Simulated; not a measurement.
BH$_{2}$PS

Input

```
crystal:
  periodic: [false, false, false]
  atoms:
    - {symbol: B, position_ang: [0.394224, -0.158167, -0.352286]}
    - {symbol: P, position_ang: [-0.733776, 1.249472, 0.258393]}
    - {symbol: S, position_ang: [1.046432, 1.297784, -1.049973]}
    - {symbol: H, position_ang: [0.615706, -1.314689, -0.348778]}
    - {symbol: H, position_ang: [-0.076936, 1.436140, 1.512604]}
basis:
  gaussian:
    orbitals: def2-TZVPD
hamiltonian:
  xc: {name: PBE0}
output: {forces: true, orbitals: {seedname: orbitals}}
```

Run with:

```sh
dft run input.yaml --threads 2 --pin off --max-ram 4350MiB --events-out events.jsonl --progress --plain --runs-dir runs
```

Geometry: B3LYP-D4/def2-TZVP.

Level of theory: isolated molecule in a Gaussian basis; Kohn-Sham density functional theory, functional PBE0.

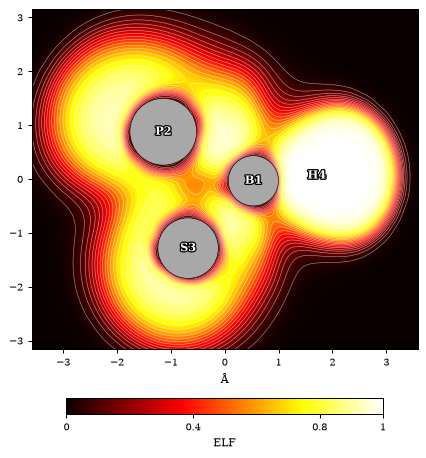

Figure 1. Electron localisation function on the plane of atoms B1, S3 and P2. Grey discs cover the atomic cores.

Q: Interpret the plot.

A: The section cuts through B, P, S and H sites.
B–S (1.74 Å): the ELF peaks at about 0.85 between the atoms: localised, covalent bonding.
B–P (1.90 Å): the ELF peaks at about 0.90 between the atoms: a covalent bond.
P–S (2.21 Å): the ELF peaks at about 0.70 between the atoms.
B–H (1.18 Å): the ELF climbs to about 1 towards the hydrogen, as it does in any bond to H; an ordinary covalent bond to hydrogen.
The ELF also peaks beside S3 and P2, away from the bonds: lone-pair regions.

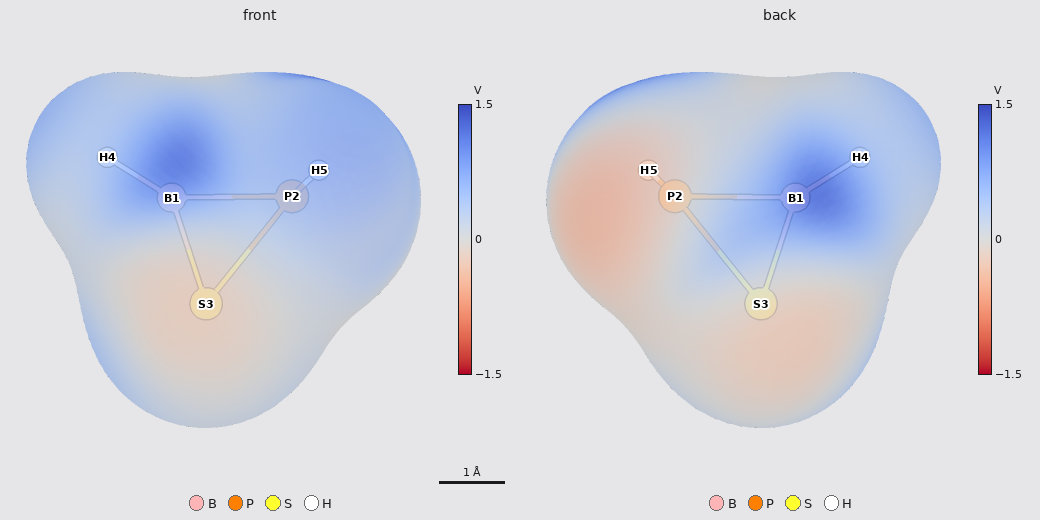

Figure 2. The molecular electrostatic potential painted on the density surface at 0.002 e/bohr³, seen from the front and from behind; the colour scale runs from red (negative) to blue (positive).

Q: Which sites attract a positive test charge, and which a negative one?

A: A positive charge is drawn to the negative regions and a negative charge to the positive ones. The most negative region (about −0.4 V) lies over P2, the most positive (about +1.1 V) over B1.

Q: What dipole moment does the calculation give?

A: Its dipole moment is 0.83 D.

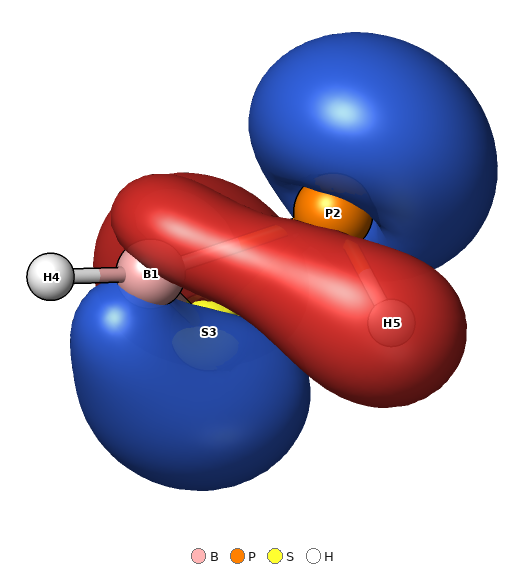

Figure 3. One frontier orbital at ±0.1 Å⁻³ᐟ² (blue and red are the two phases), seen from one side.

Q: Which orbital is it: HOMO or LUMO?

A: The HOMO, at −7.44 eV. By Hirshfeld shares it lies mainly on P2 (about 45 %), S3 (about 35 %), B1 (about 10 %) and H5 (about 10 %); π-antibonding (π*) across P2–S3.

Run time: the run behind this (5 atoms in its input) needed 6.6 s of wall time on 2 threads of Intel Xeon at 2.5 GHz (Skylake/Cascade Lake). The host was shared with other jobs. The program was a development build.
